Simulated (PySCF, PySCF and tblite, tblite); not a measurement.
**C2H5GeN3: a path driven as a shift of bonds, and NMR exchange**

Aim: the barrier and rate of a shift of bonds in C2H5GeN3 (`[GeH3][n]1nccn1`), and what it does to NMR lines.

Computed with tblite 0.8.0 (tight binding) and PySCF 2.14.0 (DFT, with response routines of our own); each step states its level. Atoms count from 0 throughout.

## Step 1: The molecule as given

11 atoms, charge 0, multiplicity 1; geometry from: force field or distance geometry start.

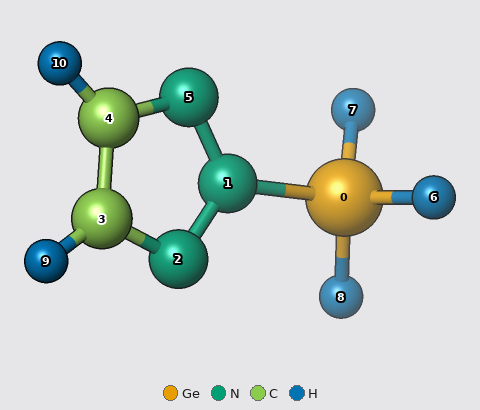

The starting geometry (germanium amber, nitrogen teal, carbon green, hydrogen blue), atoms numbered.

## Step 2: GFN2-xTB relaxation, start minimum

Job settings and geometry (Å):

```
{"job": {"xc": "GFN2-xTB", "basis": "xTB", "kind": "relax"}, "charge": 0, "multiplicity": 1}
Ge    -0.290000    -0.983300    -1.302400
N     -0.428600     0.247000     0.089100
N     -1.003400    -0.026700     1.256600
C     -0.850200     1.083800     2.002000
C     -0.137300     1.993900     1.278900
N      0.121600     1.444600     0.070200
H      0.983900    -1.830700    -1.129700
H     -0.226200    -0.212200    -2.644600
H     -1.537400    -1.908600    -1.290200
H     -1.219900     1.192500     3.025900
H      0.170700     2.982500     1.580200
```

Launch:

```bash
$ OMP_NUM_THREADS=1 python ens_run.py task.json out
```

One launch serves the whole session.

Output:

```text
step      E/eV     max force
  0    -476.14517    1.729
  1    -476.22711    0.659
  2    -476.25596    0.484
  3    -476.28408    0.451
  4    -476.30107    0.494
  5    -476.31753    0.293
  6    -476.32609    0.263
  7    -476.33336    0.230
  8    -476.33945    0.343
  9    -476.34529    0.327
 10    -476.34994    0.208
 11    -476.35269    0.121
 12    -476.35364    0.059
 13    -476.35394    0.045
 14    -476.35412    0.042
 15    -476.35431    0.048
 16    -476.35450    0.048
 17    -476.35462    0.029
 18    -476.35466    0.009
 19    -476.35467    0.006
 20    -476.35467    0.006
 21    -476.35467    0.006
 22    -476.35468    0.005
 23    -476.35468    0.005
 24    -476.35469    0.005
 25    -476.35469    0.004
 26    -476.35469    0.004
 27    -476.35469    0.004
 28    -476.35469    0.004
 29    -476.35469    0.004
 30    -476.35469    0.005
 31    -476.35470    0.004
 32    -476.35470    0.005
 33    -476.35470    0.007
 34    -476.35470    0.008
 35    -476.35471    0.007
 36    -476.35471    0.005
 37    -476.35471    0.002
```

Relaxing gained 0.210 eV and moved the atoms by 0.09 Å on average (rms).

## Step 3: Relaxed scan, to the middle

Job settings and geometry (Å):

```
{"job": {"xc": "GFN2-xTB", "basis": "xTB", "coordinate": [["d", [0, 1], 1], ["d", [0, 2], -1]], "kind": "drive"}, "charge": 0, "multiplicity": 1}
Ge    -0.293076    -0.972791    -1.292004
N     -0.421644     0.232108     0.085549
N     -1.015751    -0.045188     1.227747
C     -0.851668     1.033488     1.974570
C     -0.130029     1.967856     1.224644
N      0.123601     1.430201     0.043630
H      0.953515    -1.768476    -1.081062
H     -0.218815    -0.137392    -2.519524
H     -1.514808    -1.811923    -1.176100
H     -1.241101     1.098898     2.969556
H      0.193165     2.956188     1.478861
```

Output:

```text
point  coordinate     E/eV
  0     -0.806     -476.32823
  1     -0.658     -476.27111
  2     -0.513     -476.17281
  3     -0.366     -476.03733
  4     -0.209     -475.87305
  5     -0.036     -475.71394
```

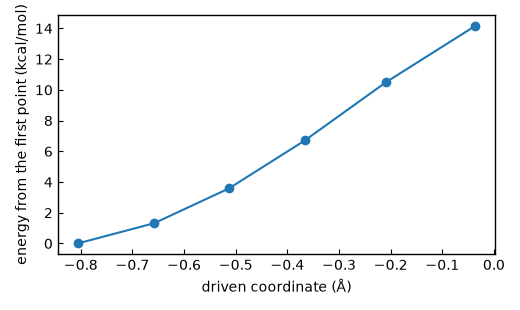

Energy along the scan.

## Step 4: Relaxed scan, from the middle, back

Job settings and geometry (Å):

```
{"job": {"xc": "GFN2-xTB", "basis": "xTB", "coordinate": [["d", [0, 1], 1], ["d", [0, 2], -1]], "kind": "drive"}, "charge": 0, "multiplicity": 1}
Ge    -0.394310    -1.017751    -1.069499
N     -0.156330     0.821475    -0.352107
N     -0.558875     0.031489     0.653694
C     -0.643737     0.797919     1.733980
C     -0.272636     2.075593     1.325606
N      0.019417     2.042780     0.027880
H      0.611215    -1.958490    -0.480147
H     -0.016917    -0.749962    -2.520382
H     -1.829097    -1.447353    -1.023017
H     -0.944497     0.425890     2.691588
H     -0.205233     2.984207     1.887756
```

Output:

```text
point  coordinate     E/eV
  0     -0.201     -475.86497
  1     -0.315     -475.98518
  2     -0.424     -476.09398
  3     -0.530     -476.18559
  4     -0.634     -476.25715
  5     -0.739     -476.30933
  6     -0.843     -476.34288
  7     -0.945     -476.35426
```

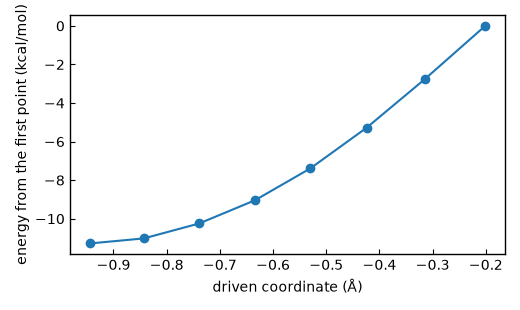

Energy along the scan.

## Step 5: Relaxed scan, from the middle, on

job is that of step 4.

Output:

```text
point  coordinate     E/eV
  0      0.070     -475.65705
  1      0.233     -475.66793
  2      0.384     -475.78738
  3      0.509     -475.92294
  4      0.619     -476.02985
  5      0.724     -476.09900
  6      0.828     -476.12951
  7      0.931     -476.12009
```

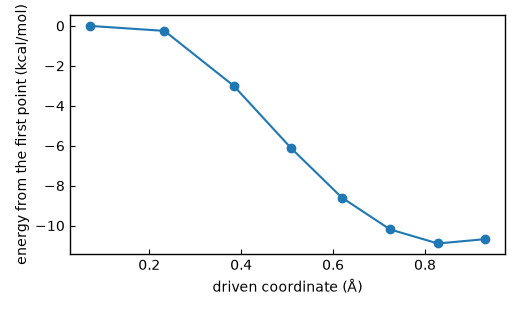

Energy along the scan.

## Step 6: Nudged elastic band, leg 1

Job settings and geometry (Å):

```
{"job": {"xc": "GFN2-xTB", "basis": "xTB", "kind": "neb"}, "charge": 0, "multiplicity": 1}
Ge    -0.304516    -0.963346    -1.312435
N     -0.407473     0.229909     0.077375
N     -0.780957    -0.119378     1.290625
C     -0.682613     0.982764     2.014668
C     -0.231327     2.006932     1.175837
N     -0.068285     1.498020    -0.033402
H      0.929978    -1.778883    -1.110768
H     -0.233739    -0.104268    -2.522271
H     -1.531065    -1.800474    -1.212155
H     -0.930045     1.001160     3.056012
H     -0.033255     3.037135     1.388759
```

Output:

```text
image   E - E0 / eV
  0       0.0000
  1       0.0040
  2       0.0857
  3       0.3688
  4       0.7090
  5       0.3650
  6       0.2236
```

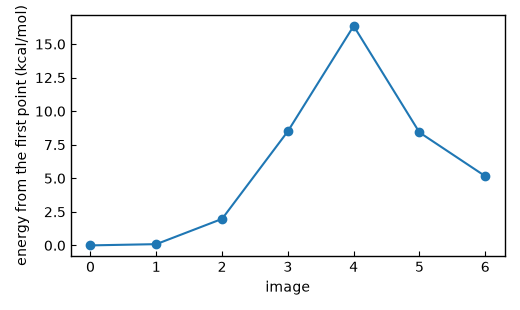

Energy along the band.

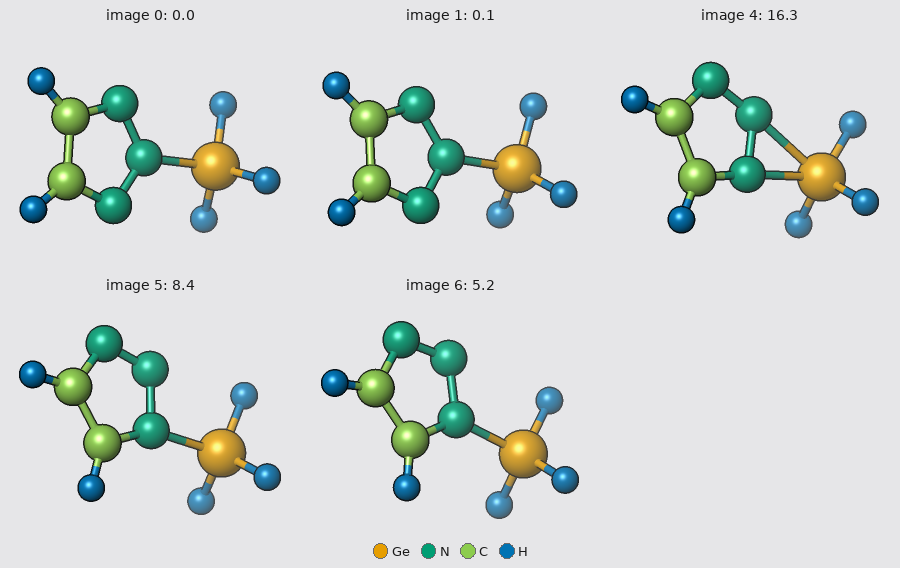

Images along the band, with energies in kcal/mol.

## Step 7: Saddle search, leg 1

Job settings and geometry (Å):

```
{"job": {"xc": "GFN2-xTB", "basis": "xTB", "kind": "saddle"}, "charge": 0, "multiplicity": 1}
Ge     0.021194    -1.436586    -1.266035
N      0.177066     0.585086    -0.696026
N     -0.084348    -0.277533     0.302789
C     -0.171931     0.420857     1.431384
C      0.048744     1.741317     1.063861
N      0.258275     1.792051    -0.251161
H      1.134600    -2.325902    -0.780530
H      0.279738    -1.053337    -2.704688
H     -1.354568    -2.036495    -1.151093
H     -0.375680    -0.031606     2.379508
H      0.066911     2.622148     1.671991
```

Output:

```text
step      E/eV     max force
  0    -475.64558   0.0547
  1    -475.64594   0.0030
  2    -475.63458   0.4779
  3    -475.67767   0.1147
  4    -475.69223   0.1880
  5    -475.70837   0.1678
  6    -475.71486   0.1682
  7    -475.71568   0.3326
  8    -475.71916   0.0193
  9    -475.71999   0.0513
 10    -475.71980   0.0066
 11    -475.72009   0.0166
 12    -475.72010   0.0017
lowest wavenumbers (cm-1): -224.2 89.7 187.9 297.0 575.9 580.1
```

Point group C1; 1 imaginary mode, 224i cm⁻¹, carried by N2, N1, N5, H7. Steps downhill from it reached both ends.

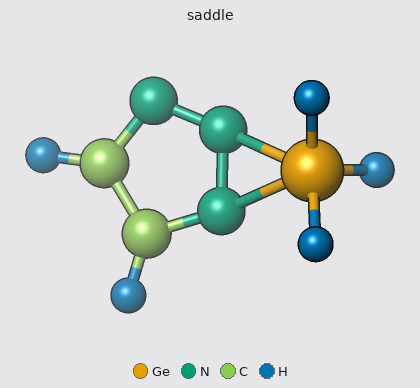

The saddle point.

## Step 8: DFT refinement, start: B3LYP-D3(BJ)/def2-SVP

Job settings and geometry (Å):

```
{"job": {"xc": "B3LYP", "basis": "def2-SVP", "kind": "refine"}, "charge": 0, "multiplicity": 1}
Ge    -0.293076    -0.972791    -1.292004
N     -0.421644     0.232108     0.085549
N     -1.015751    -0.045188     1.227747
C     -0.851668     1.033488     1.974570
C     -0.130029     1.967856     1.224644
N      0.123601     1.430201     0.043630
H      0.953515    -1.768476    -1.081062
H     -0.218815    -0.137392    -2.519524
H     -1.514808    -1.811923    -1.176100
H     -1.241101     1.098898     2.969556
H      0.193165     2.956188     1.478861
```

Output:

```text
step      E/eV     max force
  0    -63131.96966   1.2859
  1    -63132.10312   0.2641
  2    -63132.10437   0.0939
  3    -63132.10398   0.1718
  4    -63132.10500   0.0346
  5    -63132.10497   0.0482
  6    -63132.10504   0.0035
```

Run time: 67 s. Hardware: 1 thread of Arm Neoverse V1, shared host; peak memory 0.62 GiB.

The energy fell by 0.135 eV, and the atoms moved 0.05 Å (root mean square).

DFT refinement, saddle of leg 1: B3LYP-D3(BJ)/def2-SVP:

Job settings and geometry (Å):

```
{"job": {"xc": "B3LYP", "basis": "def2-SVP", "kind": "refine"}, "charge": 0, "multiplicity": 1}
Ge     0.040751    -1.381926    -1.270928
N     -0.294777     0.511045    -0.672793
N     -0.324439    -0.327038     0.387120
C     -0.051977     0.400207     1.465619
C      0.117756     1.702605     1.014970
N     -0.017919     1.716318    -0.311099
H      0.723147    -2.529855    -0.546309
H      0.944965    -0.991046    -2.416511
H     -1.363082    -1.695438    -1.658663
H     -0.014709    -0.015701     2.451447
H      0.307883     2.598973     1.568393
```

Output:

```text
step      E/eV     max force
  0    -63130.71251   1.4109
  1    -63130.89509   0.6759
  2    -63130.93550   0.3928
  3    -63130.93803   0.3529
  4    -63130.94278   0.1251
  5    -63130.94378   0.0383
  6    -63130.94389   0.0262
  7    -63130.94393   0.0097
```

Wall time 78 s (1 thread of Arm Neoverse V1, shared host); peak memory 0.65 GiB.

Gain 0.231 eV; displacement 0.17 Å root mean square.

**DFT refinement, end: B3LYP-D3(BJ)/def2-SVP**

Job settings and geometry (Å):

```
{"job": {"xc": "B3LYP", "basis": "def2-SVP", "kind": "refine"}, "charge": 0, "multiplicity": 1}
Ge    -0.475356    -1.212701    -0.847297
N      0.039248     1.422431    -0.598642
N     -0.365980     0.357084     0.109906
C     -0.585520     0.744879     1.385290
C     -0.293209     2.087466     1.403383
N      0.083104     2.443949     0.161337
H      0.478936    -2.179258    -0.220728
H     -0.104179    -0.784154    -2.213877
H     -1.878666    -1.712836    -0.713318
H     -0.917238     0.060476     2.140198
H     -0.330393     2.793112     2.207319
```

Output:

```text
step      E/eV     max force
  0    -63131.71212   1.5770
  1    -63131.84856   0.6584
  2    -63131.86340   0.1294
  3    -63131.86316   0.1990
  4    -63131.85733   0.3646
  5    -63131.86543   0.0508
  6    -63131.86626   0.0259
  7    -63131.86780   0.0952
  8    -63131.86897   0.1780
  9    -63131.87110   0.2008
 10    -63131.87388   0.1646
 11    -63131.87638   0.1443
 12    -63131.87639   0.2155
 13    -63131.85701   0.5888
 14    -63131.87901   0.1328
 15    -63131.88036   0.1020
 16    -63131.88078   0.1320
 17    -63131.88185   0.0837
 18    -63131.88267   0.0500
 19    -63131.88292   0.1372
 20    -63131.88370   0.1049
 21    -63131.88397   0.0402
 22    -63131.88408   0.0812
 23    -63131.88423   0.0188
 24    -63131.88428   0.0243
```

Run time: 4 min. Hardware: 1 thread of Arm Neoverse V1, shared host; peak memory 0.61 GiB.

**What went wrong.** The run ended before it met its thresholds. Numbers from the part that failed are no properties of the molecule.

## Step 9: Shieldings, start: PBE0/pcSseg-1

Job settings and geometry (Å):

```
{"job": {"kind": "nmr", "xc": "PBE0", "basis": "pcSseg-1", "pop": false}, "charge": 0, "multiplicity": 1}
Ge    -0.293076    -0.972791    -1.292004
N     -0.421644     0.232108     0.085549
N     -1.015751    -0.045188     1.227747
C     -0.851668     1.033488     1.974570
C     -0.130029     1.967856     1.224644
N      0.123601     1.430201     0.043630
H      0.953515    -1.768476    -1.081062
H     -0.218815    -0.137392    -2.519524
H     -1.514808    -1.811923    -1.176100
H     -1.241101     1.098898     2.969556
H      0.193165     2.956188     1.478861
```

Output:

```text
coarse grid: 45496 points
cycle   1  E = -2319.5895155442  dE =  4.979e-01  |g| = 9.027e-01  |ddm| = 3.343e+00
cycle   2  E = -2319.5448407484  dE =  4.467e-02  |g| = 9.774e-01  |ddm| = 9.993e-01
cycle   3  E = -2319.6435055441  dE = -9.866e-02  |g| = 2.226e-01  |ddm| = 6.809e-01
cycle   4  E = -2319.6531147671  dE = -9.609e-03  |g| = 8.786e-02  |ddm| = 2.129e-01
cycle   5  E = -2319.6545021549  dE = -1.387e-03  |g| = 8.713e-03  |ddm| = 5.787e-02
cycle   6  E = -2319.6545109368  dE = -8.782e-06  |g| = 5.207e-03  |ddm| = 7.903e-03
cycle   7  E = -2319.6545164881  dE = -5.551e-06  |g| = 7.727e-04  |ddm| = 3.663e-03
final grid: 95296 points
cycle   8  E = -2319.6545203987  dE =  5.052e-08  |g| = 1.026e-03  |ddm| = 1.602e-03
cycle   9  E = -2319.6545201172  dE =  2.816e-07  |g| = 1.580e-03  |ddm| = 1.468e-03
cycle  10  E = -2319.6545206055  dE = -4.883e-07  |g| = 5.073e-05  |ddm| = 8.932e-04
cycle  11  E = -2319.6545206058  dE = -3.520e-10  |g| = 2.369e-05  |ddm| = 4.668e-05
converged SCF energy = -2319.6545206058

GIAO shielding tensors (ppm)
atom      isotropic    diamagn.    paramagn.     s11        s22        s33       span
  0 Ge    1472.345    2756.164   -1283.819   1378.246   1429.143   1609.645    231.399
  1 N       -4.807     333.022    -337.829   -120.790     10.555     95.814    216.604
  2 N     -111.098     323.254    -434.352   -350.620   -164.387    181.712    532.332
  3 C       45.991     254.836    -208.845    -42.570     46.652    133.890    176.460
  4 C       45.996     254.564    -208.568    -42.555     46.647    133.896    176.451
  5 N     -111.106     323.033    -434.139   -350.609   -164.386    181.679    532.287
  6 H       26.685      28.848      -2.163     20.628     21.679     37.748     17.120
  7 H       26.502      28.612      -2.110     19.194     22.563     37.749     18.555
  8 H       26.502      28.578      -2.075     19.196     22.562     37.749     18.553
  9 H       23.843      30.605      -6.762     21.968     24.124     25.437      3.469
 10 H       23.844      30.764      -6.920     21.969     24.126     25.438      3.469
```

Wall time 13 s (1 thread of Arm Neoverse V1, shared host); peak memory 0.83 GiB.

This run: HOMO -7.80 eV, LUMO -0.13 eV; dipole 0.66 D.

## Step 10: Shieldings, saddle of leg 1: PBE0/pcSseg-1

Job settings and geometry (Å):

```
{"job": {"kind": "nmr", "xc": "PBE0", "basis": "pcSseg-1", "pop": false}, "charge": 0, "multiplicity": 1}
Ge     0.040751    -1.381926    -1.270928
N     -0.294777     0.511045    -0.672793
N     -0.324439    -0.327038     0.387120
C     -0.051977     0.400207     1.465619
C      0.117756     1.702605     1.014970
N     -0.017919     1.716318    -0.311099
H      0.723147    -2.529855    -0.546309
H      0.944965    -0.991046    -2.416511
H     -1.363082    -1.695438    -1.658663
H     -0.014709    -0.015701     2.451447
H      0.307883     2.598973     1.568393
```

Output:

```text
coarse grid: 45496 points
cycle   1  E = -2319.5497099616  dE =  5.491e-01  |g| = 8.928e-01  |ddm| = 3.384e+00
cycle   2  E = -2319.5127607510  dE =  3.695e-02  |g| = 9.435e-01  |ddm| = 9.762e-01
cycle   3  E = -2319.5978376855  dE = -8.508e-02  |g| = 2.279e-01  |ddm| = 6.870e-01
cycle   4  E = -2319.6079502968  dE = -1.011e-02  |g| = 8.549e-02  |ddm| = 2.280e-01
cycle   5  E = -2319.6092502294  dE = -1.300e-03  |g| = 7.977e-03  |ddm| = 5.670e-02
cycle   6  E = -2319.6092553025  dE = -5.073e-06  |g| = 5.994e-03  |ddm| = 9.257e-03
cycle   7  E = -2319.6092623062  dE = -7.004e-06  |g| = 1.395e-03  |ddm| = 4.885e-03
final grid: 95296 points
cycle   8  E = -2319.6092760001  dE =  1.282e-06  |g| = 2.795e-03  |ddm| = 3.326e-03
cycle   9  E = -2319.6092696183  dE =  6.382e-06  |g| = 6.051e-03  |ddm| = 6.771e-03
cycle  10  E = -2319.6092777233  dE = -8.105e-06  |g| = 2.446e-04  |ddm| = 4.635e-03
cycle  11  E = -2319.6092777362  dE = -1.299e-08  |g| = 4.045e-05  |ddm| = 2.082e-04
cycle  12  E = -2319.6092777365  dE = -2.992e-10  |g| = 1.034e-05  |ddm| = 3.678e-05
converged SCF energy = -2319.6092777365

GIAO shielding tensors (ppm)
atom      isotropic    diamagn.    paramagn.     s11        s22        s33       span
  0 Ge    1485.303    2752.946   -1267.644   1370.890   1446.911   1638.107    267.217
  1 N      -74.293     330.117    -404.410   -209.639   -154.290    141.050    350.689
  2 N      -52.680     330.915    -383.596   -194.508   -142.781    179.247    373.755
  3 C       51.726     252.208    -200.482    -25.510     39.404    141.284    166.794
  4 C       46.783     255.217    -208.434    -41.584     43.881    138.052    179.636
  5 N     -118.620     323.446    -442.067   -386.939   -165.660    196.738    583.678
  6 H       25.753      27.587      -1.834     17.929     22.502     36.827     18.898
  7 H       25.832      27.431      -1.599     17.914     22.506     37.075     19.161
  8 H       25.796      28.014      -2.218     20.134     21.115     36.139     16.005
  9 H       23.904      31.174      -7.270     21.586     23.743     26.382      4.796
 10 H       23.582      30.326      -6.744     21.134     23.968     25.643      4.509
```

Run time: 14 s. Hardware: 1 thread of Arm Neoverse V1, shared host; peak memory 0.82 GiB.

Key values: HOMO -7.94 eV, LUMO -0.30 eV; dipole 2.25 D.

## Step 11: Shieldings, end: PBE0/pcSseg-1

Job settings and geometry (Å):

```
{"job": {"kind": "nmr", "xc": "PBE0", "basis": "pcSseg-1", "pop": false}, "charge": 0, "multiplicity": 1}
Ge    -0.475356    -1.212701    -0.847297
N      0.039248     1.422431    -0.598642
N     -0.365980     0.357084     0.109906
C     -0.585520     0.744879     1.385290
C     -0.293209     2.087466     1.403383
N      0.083104     2.443949     0.161337
H      0.478936    -2.179258    -0.220728
H     -0.104179    -0.784154    -2.213877
H     -1.878666    -1.712836    -0.713318
H     -0.917238     0.060476     2.140198
H     -0.330393     2.793112     2.207319
```

Output:

```text
coarse grid: 45496 points
cycle   1  E = -2319.5815796775  dE =  4.829e-01  |g| = 8.969e-01  |ddm| = 3.366e+00
cycle   2  E = -2319.5340043002  dE =  4.758e-02  |g| = 9.708e-01  |ddm| = 1.086e+00
cycle   3  E = -2319.6303926003  dE = -9.639e-02  |g| = 2.687e-01  |ddm| = 7.877e-01
cycle   4  E = -2319.6448902628  dE = -1.450e-02  |g| = 8.717e-02  |ddm| = 2.472e-01
cycle   5  E = -2319.6461687994  dE = -1.279e-03  |g| = 6.329e-03  |ddm| = 6.197e-02
cycle   6  E = -2319.6461745229  dE = -5.724e-06  |g| = 2.937e-03  |ddm| = 6.122e-03
final grid: 95296 points
cycle   7  E = -2319.6461962619  dE =  2.300e-06  |g| = 4.525e-03  |ddm| = 5.105e-03
cycle   8  E = -2319.6461887537  dE =  7.508e-06  |g| = 7.644e-03  |ddm| = 7.529e-03
cycle   9  E = -2319.6462001910  dE = -1.144e-05  |g| = 7.393e-04  |ddm| = 4.946e-03
cycle  10  E = -2319.6462003157  dE = -1.247e-07  |g| = 8.804e-05  |ddm| = 6.561e-04
cycle  11  E = -2319.6462003174  dE = -1.687e-09  |g| = 8.405e-06  |ddm| = 7.321e-05
cycle  12  E = -2319.6462003174  dE = -3.774e-11  |g| = 5.608e-06  |ddm| = 1.063e-05
converged SCF energy = -2319.6462003174

GIAO shielding tensors (ppm)
atom      isotropic    diamagn.    paramagn.     s11        s22        s33       span
  0 Ge    1477.397    2756.119   -1278.722   1376.822   1439.945   1615.424    238.602
  1 N     -150.640     319.670    -470.310   -401.978   -149.908     99.967    501.944
  2 N       10.709     331.190    -320.481   -149.805     41.755    140.176    289.981
  3 C       54.558     251.270    -196.711    -31.680     46.638    148.718    180.398
  4 C       48.799     256.555    -207.756    -31.725     53.132    124.990    156.715
  5 N     -127.692     327.182    -454.873   -378.570   -194.679    190.174    568.744
  6 H       26.592      28.903      -2.312     19.925     22.047     37.802     17.876
  7 H       26.153      28.405      -2.251     18.555     22.347     37.559     19.004
  8 H       26.584      28.594      -2.010     19.847     22.126     37.780     17.933
  9 H       23.942      31.307      -7.365     21.590     22.452     27.783      6.192
 10 H       23.772      30.362      -6.590     21.654     23.486     26.176      4.522
```

Wall time 14 s (1 thread of Arm Neoverse V1, shared host); peak memory 0.82 GiB.

Key values: HOMO -7.57 eV, LUMO -0.07 eV; dipole 4.43 D.

(Continued in part 2 of 2.)
